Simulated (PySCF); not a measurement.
## Electronic structure of C₅H₁₂F₂Si in real space

```xyz
20

C    -1.8982    0.7080    1.2969
C    -0.7373    0.8531    0.3196
C    -0.1478   -0.4869   -0.1315
C    -1.1273   -1.2622   -1.0110
C     1.1657   -0.2676   -0.8983
Si    2.5917    0.4209    0.1313
F     3.9807   -0.0303   -0.5282
F     2.6437   -0.3276    1.5463
H    -2.7415    0.1993    0.8377
H    -2.2356    1.6883    1.6260
H    -1.5873    0.1409    2.1714
H     0.0501    1.4330    0.8073
H    -1.0659    1.4147   -0.5583
H     0.0661   -1.0854    0.7603
H    -1.3687   -0.6906   -1.9055
H    -2.0490   -1.4731   -0.4762
H    -0.6949   -2.2123   -1.3174
H     1.4862   -1.2276   -1.3154
H     0.9639    0.3797   -1.7549
H     2.7002    1.8362    0.3970
```

Geometry: GFN2-xTB.

All numbers below come from PBE0/pcSseg-1, SCF density, gas phase, non-relativistic in PySCF 2.14.0.

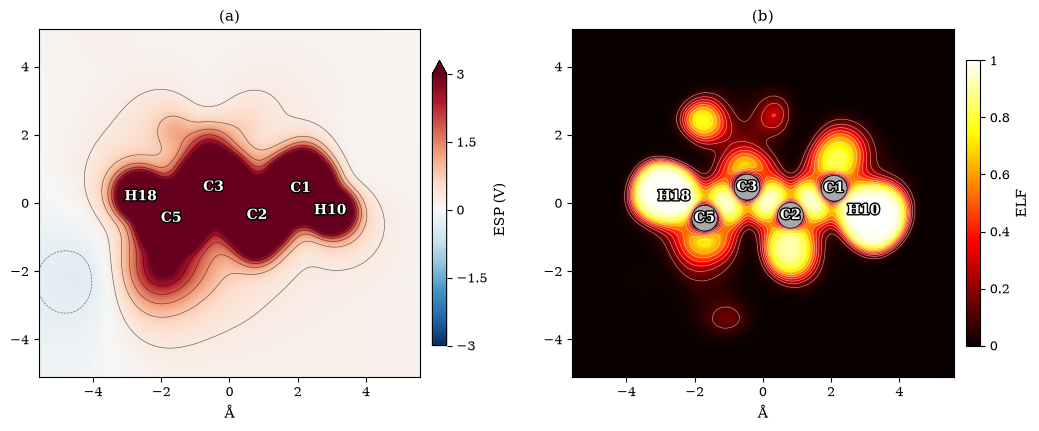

Figure 1. (a) electrostatic potential; (b) electron localisation function on the plane of atoms C3, C5 and H18. Grey discs cover the atomic cores in the ELF map.

Q: Describe what can be read from this map.

A: Atoms in the plane: C and H.
C–C (1.52 Å): the ELF peaks at about 0.95 between the atoms, as expected for a covalent bond.
C–H (1.09 Å): the ELF climbs to about 1 towards the hydrogen, as it does in any bond to H; an ordinary covalent bond to hydrogen.
In this plane, outside the dense part of the molecule, the potential is most negative (−0.4 V) near F7, which lies off the plane.

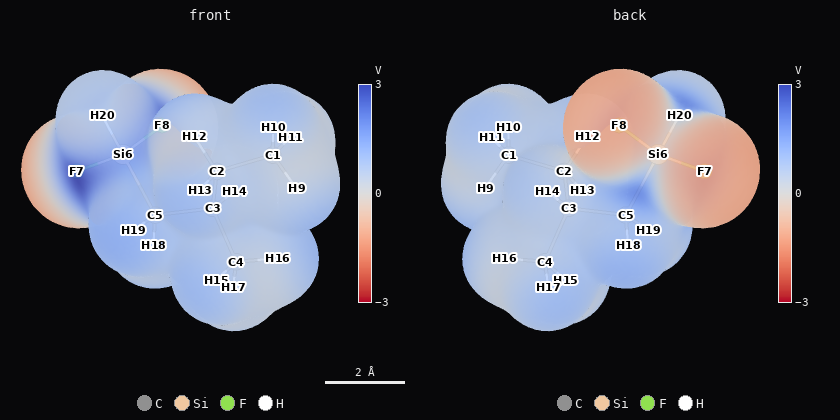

Figure 2. The electrostatic potential painted on the density surface at 0.004 e/bohr³, seen from the front and from behind; the colour scale runs from red (negative) to blue (positive).

Q: Where is the surface potential most negative and most positive?

A: The most negative region (about −1.2 V) lies over F7 and F8, the most positive (about +2.5 V) over Si6.

The PBE0/pcSseg-1 NMR shielding run behind this (20 atoms in its input) took 97 s of wall time on one thread of Intel Xeon at 2.7 GHz, with a peak memory of 0.92 GiB. The host was shared with other jobs, which can slow a run.
